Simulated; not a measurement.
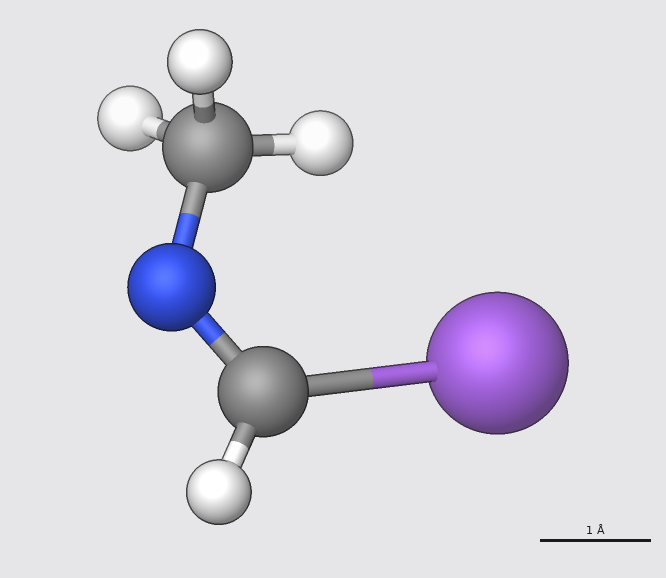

Simulated data, not a measurement (program: the program).

Every bond is drawn as one stick, whatever its order. Colours: carbon grey, nitrogen blue, sodium purple, hydrogen white.

> Count the atoms of each element.

C₂H₄NNa, 8 atoms: 2 carbon, 4 hydrogen, 1 nitrogen and 1 sodium.

> Count the bonded pairs by element.

4 C–H, 2 C–N, 1 C–Na. Sticks follow a distance rule.

> Which point group does it belong to?

Cs.

> How many atoms are distinct by symmetry?

7: 1 C, 1 N, 1 C, 1 Na, 2 H, 1 H, 1 H.

Time and hardware: the PBE0-D4/def2-TZVP run behind this (8 atoms in its input) took 21 s on 2 threads of Intel Xeon Platinum 8488C. The host was shared, so the time is rough. The program was a development build.
